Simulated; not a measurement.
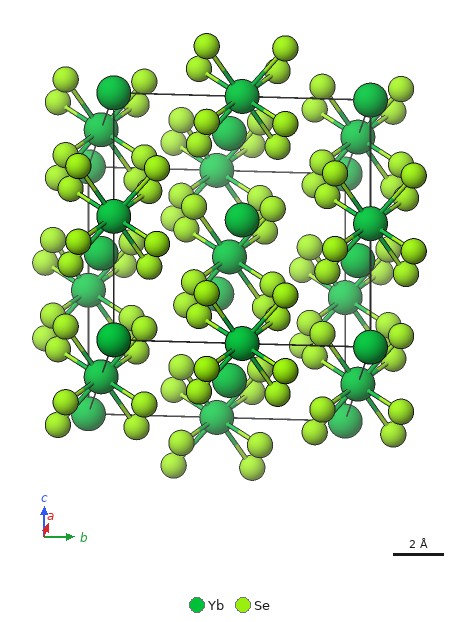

The structure (ball-and-stick view of the cell 4 times as large as that of the calculation, set on its symmetry axes, seen at an oblique angle).

## Single-point calculation of YbSe₄

YbSe₄ (Fm-3m, 10 atoms in the cell), computed with DFT, PBE, plane waves, PAW, no spin polarisation.

The structure was made by a generator, so it may or may not be a known phase.

**Input file**
```yaml
crystal:
  lattice:
    - [0.0, 5.2249382497, 5.2249382497]
    - [5.2249382497, 0.0, 5.2249382497]
    - [5.2249382497, 5.2249382497, 0.0]
  atoms:
    - { symbol: Yb, position: [0.0, 0.0, 0.0] }
    - { symbol: Yb, position: [0.5, 0.5, 0.5] }
    - { symbol: Se, position: [0.6531230063, 0.6531230063, 0.6531230063] }
    - { symbol: Se, position: [0.6531230063, 0.6531230063, 0.0406309812] }
    - { symbol: Se, position: [0.6531230063, 0.0406309812, 0.6531230063] }
    - { symbol: Se, position: [0.0406309812, 0.6531230063, 0.6531230063] }
    - { symbol: Se, position: [0.3468769937, 0.3468769937, 0.9593690188] }
    - { symbol: Se, position: [0.3468769937, 0.3468769937, 0.3468769937] }
    - { symbol: Se, position: [0.3468769937, 0.9593690188, 0.3468769937] }
    - { symbol: Se, position: [0.9593690188, 0.3468769937, 0.3468769937] }
basis:
  ecutwfc: 420
kpoints:
  mp_grid: { grid: [6, 6, 6] }
hamiltonian:
  xc: pbe
scf:
  occupations: { method: gaussian, width: 0.1 }
  mixing: { algorithm: anderson, beta: 0.5, preconditioner: kerker_dos }
output:
  forces: true
  eigenvalues: true
  stress: true
```

Run on 1 thread of Intel Xeon (Granite Rapids), 12 GiB of memory available, shared host.

Launch command:
```bash
dft run input.yaml --threads 1 --pin off --max-ram 2560MiB --backend cpu --events-out ev --progress --plain --runs-dir out
```

**Output**
```
Engine: dft, x86_64-unknown-linux-gnu
Pseudopotentials: kind: paw
Pseudopotential: Yb, paw, valence charge 24, recommended cutoff 420 eV (normal), Yb.paw
Pseudopotential: Se, paw, valence charge 16, recommended cutoff 420 eV (normal), Se.paw
Functional definition: PBE
  parameter kappa = 0.804
  parameter beta = 0.06672455060314922
  exchange = pbe_x(kappa = kappa, mu = beta*pi^2/3)
  correlation = pbe_c(beta = beta)
Crystal: 10 atoms, lattice volume = 285.281 Å³
Basis set: ecut = 420 eV, 5601 PW (Γ), exchange–correlation on 100×100×100 points (8 copies of the dense FFT grid, shifted against one another)
Bands: 106, of which v1, the nominal top of the filled ones, is band 88 counted from 1 (87 counted from 0)
Symmetry: 48 space group operations
Space group: Fm-3m (ITA 225), of the structure as read, at distance tolerance 6.6e-5 Å
k-points: 16 of 216
Non-local potential: Yb, projectors of the file, l = 0: 3, l = 1: 2, l = 2: 2, l = 3: 3
Non-local potential: Se, projectors of the file, l = 0: 2, l = 1: 2, l = 2: 3, l = 3: 1
PAW form: soft (Blöchl's): semilocal exchange-correlation on the pseudo side does not see the compensation charge
PAW one-centre angular grid: Yb, 590 points (default); XC on 64 Gauss nodes
PAW one-centre angular grid: Se, 590 points (default); XC on 64 Gauss nodes
Initial density: superposition of atomic densities (neutral atoms: chi_scale 0, normalization atom), corrected by the library's trained network
Initial wavefunctions: pseudopotential atomic-orbital guess
Functional: x = pbe(κ = 0.804, μ = 0.2195149727645171), c = pbe(β = 0.06672455060314922)
SCF iter   1: F=—  HF=-71342.140996 eV  |F-HF|=—  |Δ(HF+E_count)|=         —  Δρ=3.62e-3  dr2=6.43e-2  ethr=1.77e-3  ⟨swp⟩=6.2  Hψ=5722  notcnv=0  defer=7
SCF iter   2: F=—  HF=-71342.155840 eV  |F-HF|=—  |Δ(HF+E_count)|=   1.48e-2  Δρ=1.11e-2  dr2=3.48e-1  ethr=3.65e-5  ⟨swp⟩=2.1  Hψ=3459  notcnv=0  defer=18  κ⁻¹=1.0e0(r=1)
SCF iter   3: F=—  HF=-71342.131870 eV  |F-HF|=—  |Δ(HF+E_count)|=   2.40e-2  Δρ=8.11e-3  dr2=2.23e-1  ethr=3.65e-5  ⟨swp⟩=2.8  Hψ=3082  notcnv=0  defer=18  κ⁻¹=1.4e-2(r=2)
SCF iter   4: F=—  HF=-71342.130056 eV  |F-HF|=—  |Δ(HF+E_count)|=   1.81e-3  Δρ=3.35e-3  dr2=2.70e-2  ethr=3.65e-5  ⟨swp⟩=2.9  Hψ=3428  notcnv=0  defer=21  κ⁻¹=2.0e-2(r=3)
SCF iter   5: F=—  HF=-71342.118557 eV  |F-HF|=—  |Δ(HF+E_count)|=   1.15e-2  Δρ=1.23e-3  dr2=3.56e-3  ethr=1.53e-5  ⟨swp⟩=2.5  Hψ=2924  notcnv=0  defer=21  κ⁻¹=8.8e-4(r=4)
SCF iter   6: F=—  HF=-71342.121190 eV  |F-HF|=—  |Δ(HF+E_count)|=   2.63e-3  Δρ=3.97e-3  dr2=4.79e-2  ethr=2.02e-6  ⟨swp⟩=3.0  Hψ=3539  notcnv=0  defer=21  κ⁻¹=1.7e-5(r=5)
SCF iter   7: F=—  HF=-71342.117826 eV  |F-HF|=—  |Δ(HF+E_count)|=   3.36e-3  Δρ=4.71e-4  dr2=6.08e-4  ethr=2.02e-6  ⟨swp⟩=2.4  Hψ=2955  notcnv=0  defer=21  κ⁻¹=4.4e-6(r=6)
SCF iter   8: F=—  HF=-71342.117791 eV  |F-HF|=—  |Δ(HF+E_count)|=   3.49e-5  Δρ=3.22e-4  dr2=2.68e-4  ethr=3.45e-7  ⟨swp⟩=1.1  Hψ=1521  notcnv=0  defer=21  κ⁻¹=1.7e-6(r=7)
SCF iter   9: F=—  HF=-71342.117695 eV  |F-HF|=—  |Δ(HF+E_count)|=   9.64e-5  Δρ=1.82e-4  dr2=9.92e-5  ethr=1.52e-7  ⟨swp⟩=3.0  Hψ=3027  notcnv=0  defer=21  κ⁻¹=6.9e-8(r=7)
SCF iter  10: F=—  HF=-71342.117637 eV  |F-HF|=—  |Δ(HF+E_count)|=   5.80e-5  Δρ=1.77e-4  dr2=9.06e-5  ethr=5.64e-8  ⟨swp⟩=2.0  Hψ=1772  notcnv=0  defer=21  κ⁻¹=6.2e-8(r=7)
SCF iter  11: F=—  HF=-71342.117630 eV  |F-HF|=—  |Δ(HF+E_count)|=   6.59e-6  Δρ=2.11e-5  dr2=1.29e-6  ethr=5.15e-8  ⟨swp⟩=2.0  Hψ=1735  notcnv=0  defer=21  κ⁻¹=1.7e-7(r=7)
SCF iter  12: F=—  HF=-71342.117630 eV  |F-HF|=—  |Δ(HF+E_count)|=   6.81e-8  Δρ=1.96e-5  dr2=1.17e-6  ethr=7.35e-10  ⟨swp⟩=2.0  Hψ=2934  notcnv=0  defer=21  κ⁻¹=2.2e-8(r=7)
SCF iter  13: F=—  HF=-71342.117630 eV  |F-HF|=—  |Δ(HF+E_count)|=   2.42e-8  Δρ=1.53e-5  dr2=6.78e-7  ethr=6.63e-10  ⟨swp⟩=2.0  Hψ=1769  notcnv=0  defer=21  κ⁻¹=2.7e-9(r=7)
SCF iter  14: F=-71342.117630 eV  HF=-71342.117630 eV  |F-HF|=3.77e-8  |Δ(HF+E_count)|=   4.15e-8  Δρ=3.02e-6  dr2=2.94e-8  ethr=5.68e-11  ⟨swp⟩=9.9  Hψ=8417  notcnv=0
SCF 1 converged in 14 iterations: F = -71342.117630 eV  dr2 = 2.94e-8
  greatest PAW one-centre occupation: 1.000 electrons in one spin orbital (limit 2), on the Se atom at site 9 (counted from 0), in its partial waves of l = 2
```

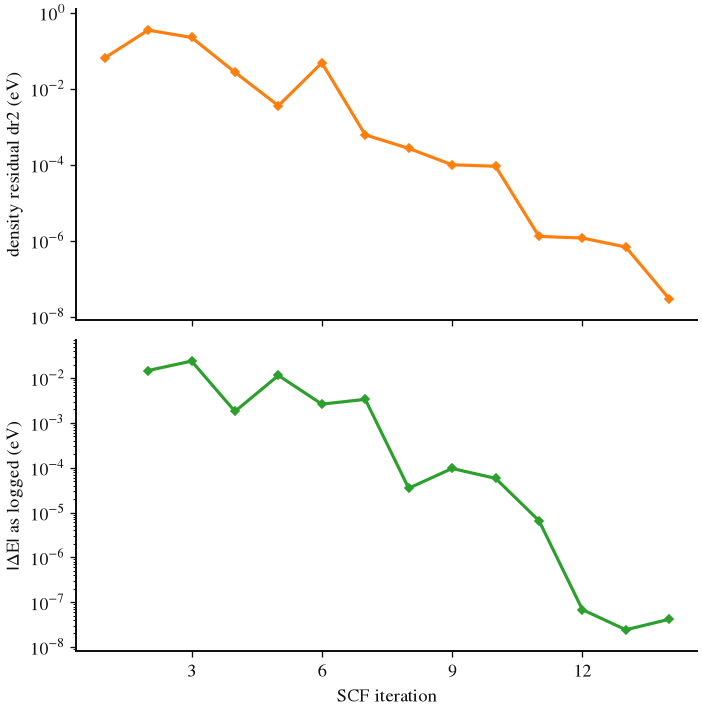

Convergence of the self-consistent field: density residual dr2 and size of the energy change against the SCF iteration. The residual falls unevenly and jumps up by a factor of two or more 2 times on the way down.

```
SCF converged after 14 iterations
Stability not checked: this state was not tested for a lower state beside it, because the mixer in use, unlike msr1, does not test its closes by its own steps (another_mixer; see scf.mixing.algorithm and scf.lower_state_search)
Free energy (F): -71342.117630 eV
Harris-Foulkes:  -71342.117630 eV  (|F-HF|=3.77e-8)
Internal energy: -71342.090239 eV  (E = F + TS)
E sigma→0 (E₀):  -71342.103935 eV
Entropy (-TS):   -0.027391 eV (-2.739 meV/atom)
Fermi energy:    8.237904 eV
--- Per-component energies (eV) ---
  E_band       = -3215.513235
  E_kinetic    = 1645.114056
  E_local      = -34203.002084  (includes V_loc(G=0)·N_el)
  E_nonlocal   = -3657.056976
  E_hartree    = 16104.137340
  E_xc         = -1154.783978
  E_vxc        = -1184.706804  (∫ρ·V_xc dr)
  E_paw        = -30002.588120  (= ΣΔE_a)
  E_vpaw       = 1975.850681  (= ΣTr[D̂ρ^β])
  E_aug_tail   = -0.004832  (compensation charges beyond the density's cutoff)
  E_ewald      = -20073.905644
  E_smearing   = -0.027391  (= −TS)
  E_closure    = -0.000000  (closes the sum)
  Σ components = -71342.117630   (vs F -71342.117630, Δ=0.00e0)
--- Forces (eV/Å), atoms counted from 1 ---
  atom   1  Yb     0.00000000     0.00000000    -0.00000000
  atom   2  Yb     0.00000000    -0.00000000    -0.00000000
  atom   3  Se     0.00003787     0.00003787     0.00003787
  atom   4  Se    -0.00003787    -0.00003787     0.00003787
  atom   5  Se    -0.00003787     0.00003787    -0.00003787
  atom   6  Se     0.00003787    -0.00003787    -0.00003787
  atom   7  Se     0.00003787     0.00003787    -0.00003787
  atom   8  Se    -0.00003787    -0.00003787    -0.00003787
  atom   9  Se     0.00003787    -0.00003787     0.00003787
  atom  10  Se    -0.00003787     0.00003787     0.00003787
  max |Σ_I F_I| component: 1.69e-17 eV/Å
--- Stress (GPa, compression-positive) ---
        0.026200       0.000000       0.000000
        0.000000       0.026200       0.000000
       -0.000000      -0.000000       0.026200
  P = ⅓ Tr σ = 0.0262 GPa (0.262 kbar)
--- Band table (eV; the first three rows and the last of 16) ---
  k-point 0: bands = ["-44.2196", "-43.0864", "-39.8184", "-39.8179", "-39.8109", "-39.8109", "-39.8109", "-39.8101", "-39.8101", "-39.8101", "-39.8016", "-39.8016", "-39.7984", "-39.7984", "-39.7983", "-39.7983", "-39.7983", "-39.7975", "-39.7975", "-39.7975", "-39.7913", "-39.7913", "-39.7913", "-39.7881", "-39.7881", "-39.7881", "-39.7682", "-39.7682", "-39.7680", "-39.7680", "-39.7680", "-39.7679", "-39.7679", "-39.7679", "-39.7656", "-39.7656", "-39.7656", "-39.7656", "-39.7656", "-39.7645", "-39.7645", "-39.7645", "-16.7040", "-16.7040", "-16.7040", "-15.4447", "-15.4447", "-15.4447", "-6.5844", "-5.4626", "-4.1244", "-4.1244", "-4.1244", "-4.0220", "-4.0220", "-4.0220", "1.6625", "3.7978", "3.7978", "4.0946", "4.0946", "4.0946", "4.8799", "5.3254", "5.3254", "5.3254", "6.6107", "6.6107", "6.6107", "6.9636", "6.9636", "6.9636", "7.4526", "7.4526", "7.4526", "7.5146", "7.5146", "7.6245", "7.6245", "7.6245", "7.6362", "7.6371", "7.6371", "7.6371", "7.6502", "7.6924", "7.6924", "7.6924", "7.9288", "8.7864", "8.7864", "8.7864", "9.2961", "9.2961", "9.2961", "11.1162", "11.1162", "11.3769", "11.3769", "11.3769", "11.7700", "11.7700", "12.9153", "12.9153", "12.9153", "13.0724"]
  k-point 1: bands = ["-44.2196", "-43.0864", "-39.8185", "-39.8180", "-39.8108", "-39.8108", "-39.8107", "-39.8101", "-39.8101", "-39.8100", "-39.8014", "-39.8014", "-39.7990", "-39.7990", "-39.7982", "-39.7978", "-39.7978", "-39.7975", "-39.7974", "-39.7974", "-39.7913", "-39.7911", "-39.7911", "-39.7883", "-39.7883", "-39.7881", "-39.7684", "-39.7684", "-39.7680", "-39.7680", "-39.7680", "-39.7679", "-39.7676", "-39.7676", "-39.7657", "-39.7657", "-39.7656", "-39.7655", "-39.7655", "-39.7645", "-39.7645", "-39.7645", "-16.7040", "-16.7040", "-16.7040", "-15.4448", "-15.4447", "-15.4447", "-6.5173", "-5.5616", "-4.2693", "-4.1599", "-4.1599", "-3.9843", "-3.9843", "-3.8614", "1.8801", "3.7302", "3.7302", "4.0190", "4.3483", "4.3483", "4.4711", "5.0522", "5.0522", "5.2952", "6.6130", "6.6130", "6.6241", "6.8916", "6.8916", "7.1697", "7.4431", "7.4569", "7.4569", "7.6213", "7.6213", "7.6261", "7.6341", "7.6341", "7.6364", "7.6379", "7.6613", "7.6613", "7.6915", "7.7483", "7.7483", "7.8901", "8.0049", "8.7414", "8.7587", "8.7587", "9.1655", "9.1655", "9.2573", "11.2085", "11.2085", "11.3093", "11.3630", "11.3630", "11.8697", "11.8697", "12.3976", "12.8509", "12.8509", "13.6139"]
  k-point 2: bands = ["-44.2196", "-43.0864", "-39.8187", "-39.8182", "-39.8108", "-39.8108", "-39.8104", "-39.8101", "-39.8101", "-39.8099", "-39.8011", "-39.8011", "-39.7998", "-39.7998", "-39.7981", "-39.7976", "-39.7976", "-39.7975", "-39.7974", "-39.7974", "-39.7913", "-39.7907", "-39.7907", "-39.7886", "-39.7886", "-39.7881", "-39.7685", "-39.7685", "-39.7682", "-39.7682", "-39.7680", "-39.7678", "-39.7671", "-39.7671", "-39.7661", "-39.7661", "-39.7656", "-39.7653", "-39.7653", "-39.7646", "-39.7646", "-39.7645", "-16.7041", "-16.7040", "-16.7040", "-15.4452", "-15.4447", "-15.4447", "-6.3338", "-5.7839", "-4.4751", "-4.2036", "-4.2036", "-3.9361", "-3.9361", "-3.6378", "2.4053", "3.7653", "3.7842", "3.7842", "3.9444", "4.4735", "4.4735", "4.9304", "4.9304", "5.1217", "6.1124", "6.1124", "6.6517", "7.2281", "7.2281", "7.2555", "7.4671", "7.4671", "7.4946", "7.5973", "7.5973", "7.6299", "7.6323", "7.6323", "7.6358", "7.6387", "7.6702", "7.6702", "7.6896", "7.8611", "7.9632", "7.9632", "8.4457", "8.7378", "8.7378", "8.8535", "8.8535", "9.1798", "9.1831", "11.0361", "11.3165", "11.3165", "11.3388", "11.3388", "11.7563", "12.2652", "12.2652", "12.6679", "12.6679", "14.1422"]
  k-point 15: bands = ["-44.2196", "-43.0864", "-39.8189", "-39.8186", "-39.8108", "-39.8106", "-39.8104", "-39.8103", "-39.8102", "-39.8096", "-39.8010", "-39.8005", "-39.7997", "-39.7994", "-39.7993", "-39.7991", "-39.7980", "-39.7972", "-39.7968", "-39.7963", "-39.7915", "-39.7898", "-39.7897", "-39.7896", "-39.7895", "-39.7880", "-39.7690", "-39.7686", "-39.7684", "-39.7681", "-39.7673", "-39.7672", "-39.7670", "-39.7670", "-39.7666", "-39.7662", "-39.7660", "-39.7654", "-39.7652", "-39.7649", "-39.7647", "-39.7641", "-16.7041", "-16.7041", "-16.7041", "-15.4453", "-15.4450", "-15.4449", "-6.0410", "-5.9129", "-5.0246", "-4.3150", "-4.1773", "-3.9260", "-3.8056", "-3.2568", "3.0119", "3.1261", "3.2069", "3.8120", "4.3030", "4.3405", "4.7913", "4.9966", "5.5555", "5.5715", "5.9140", "6.0948", "6.1815", "6.3842", "6.5691", "7.2999", "7.4021", "7.4379", "7.5223", "7.5484", "7.5572", "7.5631", "7.5856", "7.6344", "7.6348", "7.6365", "7.6387", "7.6396", "7.6423", "7.6538", "7.8145", "7.9827", "8.3943", "8.6065", "9.0421", "9.0440", "9.2278", "9.6553", "10.1694", "10.9229", "11.0140", "11.1505", "11.3030", "11.5305", "12.1849", "12.3737", "12.6184", "12.8668", "13.0742", "13.7771"]
```

**Results in brief**

| quantity | value |
| --- | --- |
| outcome | converged |
| space group (tolerance 0.01 Å) | Fm-3m (225) |
| electrons treated | 176 |
| free energy | −71342.1176 eV |
| Fermi energy | 8.238 eV |
| gap on the k-point mesh | none (metallic) |
| pressure | 0.03 GPa |
| largest force (length of the vector) | under 0.001 eV/Å |
| wall time | 42 s |
| peak memory | 0.79 GiB |

**Remarks**

Settings chosen away from the usual ones: scf.mixing.algorithm set to anderson; scf.mixing.beta set to 0.5; scf.mixing.preconditioner set to kerker_dos.
